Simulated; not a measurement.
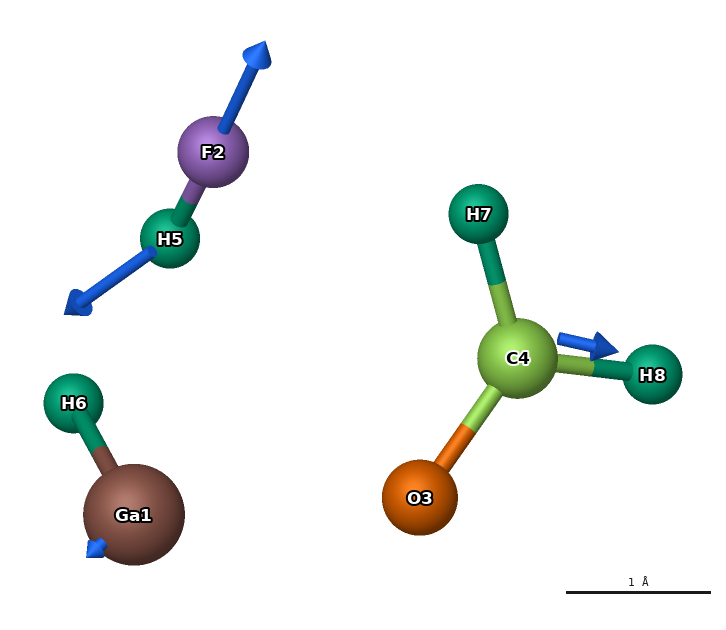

Arrows show the forces on the atoms, 0.6 Å of arrow for 1 eV/Å; forces under a tenth of the largest aren't drawn. Level of theory: PBE0-D4/def2-SVP.

### Along which bond is the force strongest?

F2–H5, now 0.942 Å: the forces push its atoms apart, so a first step downhill lengthens it.

List the force components in the frame of the picture (x right, y up, z towards the viewer), in eV/Å.

```
atom     Fx     Fy     Fz
 Ga1  −0.19  −0.18   0.11
  F2   0.49   1.04   0.99
  O3   0.04   0.01  −0.02
  C4   0.71  −0.16  −0.14
  H5  −1.03  −0.74  −0.95
  H6   0.00   0.01  −0.01
  H7   0.01   0.01   0.00
  H8  −0.01   0.00   0.00
```

Run time: the PBE0-D4/def2-SVP run behind this (8 atoms in its input) needed 40 s of wall time on 4 threads of Arm Neoverse V1. The host was shared, so the time is rough. The program was a development build.
